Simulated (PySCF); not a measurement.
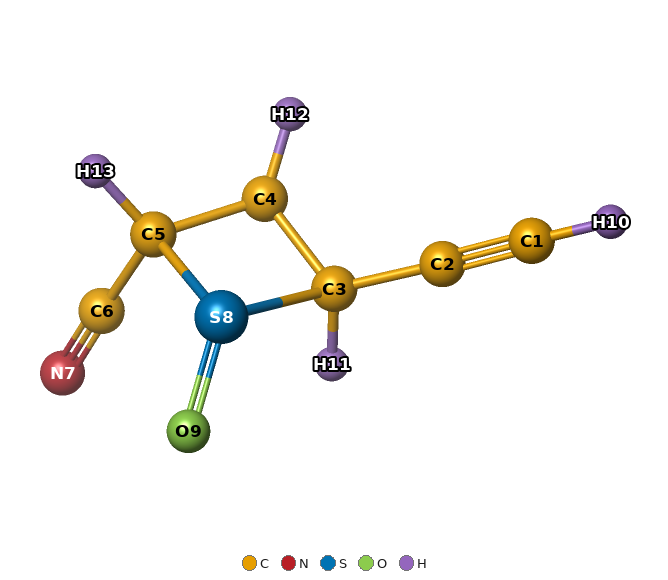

State: neutral, doublet. The geometry was computed by an optimisation with GFN2-xTB. No frequency run is at hand to confirm it as a minimum. Level of theory: UKS B3LYP, pcH-1 on C H N O S, non-relativistic (PySCF 2.14.0). Fermi-contact and spin-dipolar terms alone, no spin-orbit part.

Which nucleus has the largest dipolar (anisotropic) hyperfine coupling?

Answer. 13C at C4: principal values −71.7, −71.5, 143.2 MHz.

List the isotropic and dipolar parts for the nuclei with the largest dipolar parts, one of each equivalent set.

```json
{"atom": "C4", "isotope": "13C", "a_iso (MHz)": "142.4", "dipolar part (MHz)": "−71.7, −71.5, 143.2"}
{"atom": "H12", "isotope": "1H", "a_iso (MHz)": "−52.9", "dipolar part (MHz)": "−34.3, −0.9, 35.2"}
{"atom": "O9", "isotope": "17O", "a_iso (MHz)": "−2.7", "dipolar part (MHz)": "−27.1, 10.7, 16.3"}
{"atom": "S8", "isotope": "33S", "a_iso (MHz)": "6.9", "dipolar part (MHz)": "−13.2, −11.3, 24.5"}
{"atom": "H11", "isotope": "1H", "a_iso (MHz)": "116.7", "dipolar part (MHz)": "−5.2, −3.2, 8.5"}
{"atom": "H13", "isotope": "1H", "a_iso (MHz)": "30.5", "dipolar part (MHz)": "−4.4, −2.5, 6.9"}
{"atom": "C6", "isotope": "13C", "a_iso (MHz)": "71.9", "dipolar part (MHz)": "−2.8, −2.5, 5.3"}
{"atom": "C3", "isotope": "13C", "a_iso (MHz)": "−32.2", "dipolar part (MHz)": "−5.0, 0.5, 4.5"}
```

Time and hardware: the PySCF run behind this (13 atoms in its input) took 91 s of wall time on one thread of Arm Neoverse V2, with a peak memory of 1.1 GiB. The host was shared with other jobs.
